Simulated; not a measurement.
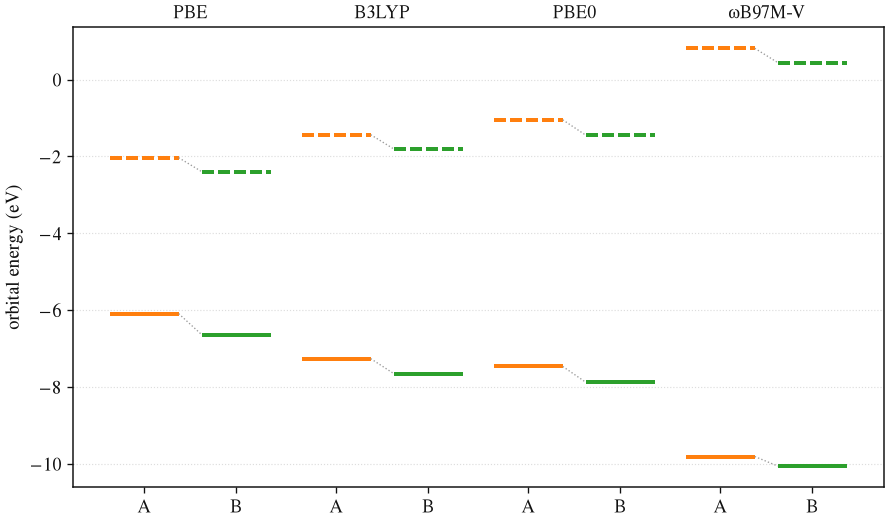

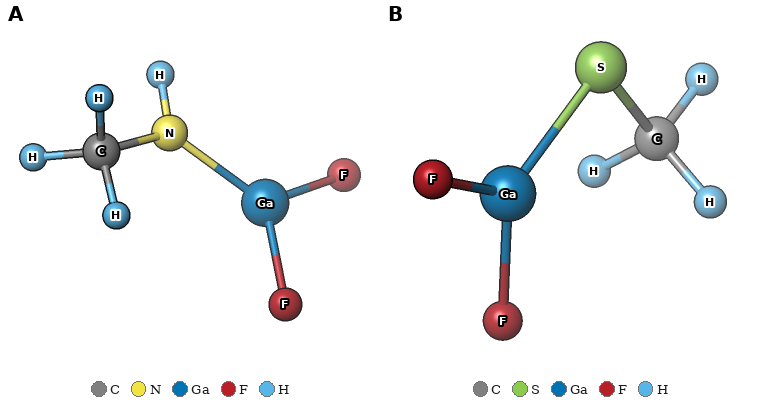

One change: A, CH₄F₂GaN (SMILES C[NH][Ga]([F])[F]), becomes B, CH₃F₂GaS (SMILES C[S][Ga]([F])[F]). CH₄N (bound through N) on Ga is replaced by CH₃S (bound through S). HOMO (solid) and LUMO (dashed) computed in def2-TZVPP at PBE0-D4/def2-TZVP geometries, both minima by their frequencies, gas phase. Empty levels above zero depend strongly on the basis.

What does the change do to HOMO and LUMO?

Answer. PBE: the HOMO falls by 0.55 eV, the LUMO falls by 0.36 eV, and the separation goes from 4.06 to 4.24 eV. B3LYP: the HOMO falls by 0.39 eV, the LUMO falls by 0.37 eV, and the separation goes from 5.83 to 5.85 eV. PBE0: the HOMO falls by 0.41 eV, the LUMO falls by 0.40 eV, and the separation goes from 6.42 to 6.43 eV. ωB97M-V: the HOMO falls by 0.25 eV, the LUMO falls by 0.37 eV, and the separation goes from 10.63 to 10.50 eV.

Do the functionals agree on the effect?

Answer. They agree on the direction for both levels; the HOMO shift lies between −0.55 and −0.25 eV and the LUMO shift between −0.40 and −0.36 eV, while the separations themselves differ by up to 6.6 eV between functionals.

Note: one conformer of each flexible molecule.
